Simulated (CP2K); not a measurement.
# CH3OSSb (SMILES O=[C](S)[SbH2]) at PM3

What is the energy change on altering one bond length of CH3OSSb at PM3? 

The results are computed with CP2K 2026.2.

**1. The molecule**

CH3OSSb has 7 atoms, charge 0, and is taken as a singlet. As SMILES, `O=[C](S)[SbH2]`. The shape comes from GFN2-xTB, which is rough for such elements, and wasn't checked as a minimum. This is one conformer, not always the lowest.

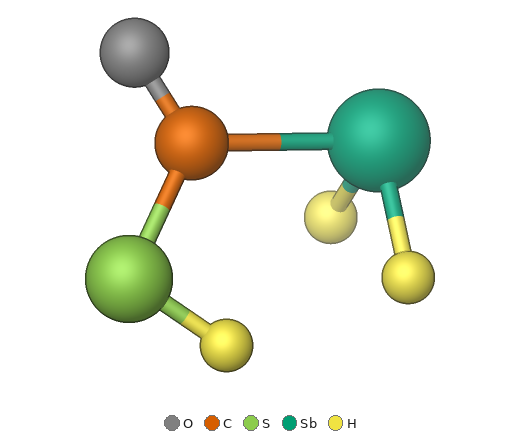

The structure, seen from a chosen angle (oxygen grey, carbon orange, sulfur green, antimony teal, hydrogen yellow).

**2. A single-point energy at PM3**

molecule.xyz

```xyz
7

O     -0.151330    -2.097000     0.722520
C      0.095090    -0.961290     0.452160
S      1.757850    -0.361940     0.455540
Sb    -1.568980     0.404470    -0.101660
H      1.451240     0.884210     0.089290
H     -0.562840     1.780980     0.094310
H     -1.021020     0.350580    -1.712160
```

mol.inp

```
&GLOBAL
  PROJECT mol
  RUN_TYPE ENERGY
  PRINT_LEVEL MEDIUM
&END GLOBAL
&FORCE_EVAL
  METHOD QUICKSTEP
  &DFT
    CHARGE 0
    MULTIPLICITY 1
    &QS
      METHOD PM3
      EPS_DEFAULT 1.0E-10
      &SE
        &COULOMB
          CUTOFF [angstrom] 50
          RC_RANGE [angstrom] 0
        &END COULOMB
        &EXCHANGE
          CUTOFF [angstrom] 50
          RC_RANGE [angstrom] 0
        &END EXCHANGE
      &END SE
    &END QS
    &POISSON
      PERIODIC NONE
      POISSON_SOLVER ANALYTIC
    &END POISSON
    &SCF
      SCF_GUESS ATOMIC
      EPS_SCF 1.0E-07
      MAX_SCF 100
      ADDED_MOS 2
      &DIAGONALIZATION
        ALGORITHM STANDARD
      &END DIAGONALIZATION
      &MIXING
        METHOD DIRECT_P_MIXING
        ALPHA 0.4
      &END MIXING
    &END SCF
    &PRINT
      &MOMENTS
        PERIODIC F
        REFERENCE COM
        MAX_MOMENT 1
      &END MOMENTS
      &MO ON
        ENERGIES T
        OCCUPATION_NUMBERS T
        NDIGITS 6
        &EACH
          QS_SCF 0
        &END EACH
        ADD_LAST NUMERIC
      &END MO
      &HIRSHFELD OFF
      &END HIRSHFELD
    &END PRINT
  &END DFT
  &SUBSYS
    &CELL
      ABC [angstrom] 13.3 13.9 12.4
      PERIODIC NONE
    &END CELL
    &TOPOLOGY
      COORD_FILE_NAME molecule.xyz
      COORD_FILE_FORMAT XYZ
      &CENTER_COORDINATES
      &END CENTER_COORDINATES
    &END TOPOLOGY
  &END SUBSYS
&END FORCE_EVAL
```

Run with:

```sh
$ OMP_NUM_THREADS=1 cp2k.psmp mol.inp > mol.out
```

Log:

```text
CP2K| version string:                                       CP2K version 2026.2
[...]
 GLOBAL| Method name                                                        CP2K
[...]
 GLOBAL| Run type                                                         ENERGY
[...]
                             - Atoms:                                          7
[...]
                             - Spherical basis functions:                     19
[...]
 Number of electrons:                                                         24
[...]
     1 P_Mix/Diag. 0.40E+00    0.0     0.91515978       -24.2119415245 -2.42E+01
[...]
    26 DIIS/Diag.  0.19E-06    0.0     0.00000007       -29.1677826134 -2.34E-13
  *** SCF run converged in    26 steps ***
  Core-core repulsion energy [eV]:                           1255.49143025021226
  Core Hamiltonian energy [eV]:                             -1206.14167582755340
  Two-electron integral energy [eV]:                        -1686.09096672124724
  Electronic energy [eV]:                                   -2049.18715918817679
  Total energy [eV]:                                         -793.69572893796465
  Atomic reference energy [eV]:                               794.57538527047609
  Heat of formation [kcal/mol]:                                20.28535853871738
[...]
 SE_DIPOLE| Moment [Debye]          1.63167515      -2.90887369       1.16910769
 SE_DIPOLE| Derivative [a.u.]       0.00000000       0.00000000       0.00000000
 ENERGY| Total FORCE_EVAL ( QS ) energy [hartree]            -29.167782613405457
[...]
```

Run time: 0.26 s. Hardware: 1 thread of Arm Neoverse V1, shared host.

**3. The distorted shape**

molecule.xyz

```xyz
7

O      0.181452    -2.370126     0.833273
C      0.427872    -1.234416     0.562913
S      2.090632    -0.635066     0.566293
Sb    -1.568980     0.404470    -0.101660
H      1.784022     0.611084     0.200043
H     -0.562840     1.780980     0.094310
H     -1.021020     0.350580    -1.712160
```

gas.inp

```
&GLOBAL
   PROJECT_NAME gas
   RUN_TYPE ENERGY
   PRINT_LEVEL MEDIUM
&END GLOBAL

&FORCE_EVAL
   METHOD Quickstep
   &DFT
      &QS
         METHOD PM3
         EPS_DEFAULT 1.0E-10
         &SE
            &COULOMB
               CUTOFF [angstrom] 50
               RC_RANGE [angstrom] 0
            &END COULOMB
            &EXCHANGE
               CUTOFF [angstrom] 50
               RC_RANGE [angstrom] 0
            &END EXCHANGE
         &END SE
      &END QS
      &POISSON
         PERIODIC NONE
         POISSON_SOLVER ANALYTIC
      &END POISSON
      &SCF
         SCF_GUESS ATOMIC
         EPS_SCF 1.0E-07
         MAX_SCF 100
         ADDED_MOS 2
         &DIAGONALIZATION
            ALGORITHM STANDARD
         &END DIAGONALIZATION
         &MIXING
            METHOD DIRECT_P_MIXING
            ALPHA 0.4
         &END MIXING
      &END SCF
      ! extra output
      &PRINT
         &MOMENTS
            PERIODIC F
            REFERENCE COM
            MAX_MOMENT 1
         &END MOMENTS
         &MO ON
            ENERGIES T
            OCCUPATION_NUMBERS T
            NDIGITS 6
            &EACH
               QS_SCF 0
            &END EACH
            ADD_LAST NUMERIC
         &END MO
         &HIRSHFELD OFF
         &END HIRSHFELD
      &END PRINT
   &END DFT
   ! atoms, cell and kinds
   &SUBSYS
      &CELL
         ABC 13.7 14.2 12.5
         PERIODIC NONE
      &END CELL
      &TOPOLOGY
         COORD_FILE_NAME molecule.xyz
         COORD_FILE_FORMAT XYZ
         &CENTER_COORDINATES
         &END CENTER_COORDINATES
      &END TOPOLOGY
   &END SUBSYS
&END FORCE_EVAL
```

Run with:

```sh
$ OMP_NUM_THREADS=1 cp2k.psmp gas.inp > gas.out
```

Log:

```text
CP2K| version string:                                       CP2K version 2026.2
[...]
 GLOBAL| Method name                                                        CP2K
[...]
 GLOBAL| Run type                                                         ENERGY
[...]
                             - Atoms:                                          7
[...]
                             - Spherical basis functions:                     19
[...]
 Number of electrons:                                                         24
[...]
     1 P_Mix/Diag. 0.40E+00    0.0     0.91831375       -24.2549948064 -2.43E+01
[...]
    25 DIIS/Diag.  0.15E-06    0.0     0.00000008       -29.1389965288 -6.39E-14
  *** SCF run converged in    25 steps ***
  Core-core repulsion energy [eV]:                           1200.79281827885325
  Core Hamiltonian energy [eV]:                             -1203.85850306400380
  Two-electron integral energy [eV]:                        -1579.69346991144994
  Electronic energy [eV]:                                   -1993.70523801972877
  Total energy [eV]:                                         -792.91241974087563
  Atomic reference energy [eV]:                               794.57538527047609
  Heat of formation [kcal/mol]:                                38.34889917652575
[...]
 SE_DIPOLE| Moment [Debye]          0.87255676      -2.64424138       1.05357235
 SE_DIPOLE| Derivative [a.u.]       0.00000000       0.00000000       0.00000000
 ENERGY| Total FORCE_EVAL ( QS ) energy [hartree]            -29.138996528830774
[...]
```

Run time: 0.26 s. Hardware: 1 thread of Arm Neoverse V1, shared host.

**4. Results**

At PM3:

| quantity | value |
| --- | --- |
| first shape: total energy | -29.16778 Eh |
| first shape: dipole moment | 3.53 D |
| first shape: HOMO energy | -9.46 eV |
| first shape: LUMO energy | -1.63 eV |
| first shape: HOMO–LUMO gap | 7.83 eV |
| first shape: heat of formation | 20.3 kcal/mol |
| distorted shape: total energy | -29.13900 Eh |
| distorted shape: dipole moment | 2.98 D |
| distorted shape: HOMO energy | -8.96 eV |
| distorted shape: LUMO energy | -2.39 eV |
| distorted shape: HOMO–LUMO gap | 6.57 eV |
| distorted shape: heat of formation | 38.3 kcal/mol |
| energy change with the C2–Sb4 bond stretched from 2.223 to 2.667 Å | 0.783 eV |

What this shows: With the C2–Sb4 bond stretched from 2.223 to 2.667 Å the energy rises by 0.78 eV (18.1 kcal/mol). The first shape isn't relaxed at this level, so the change isn't measured from a minimum.
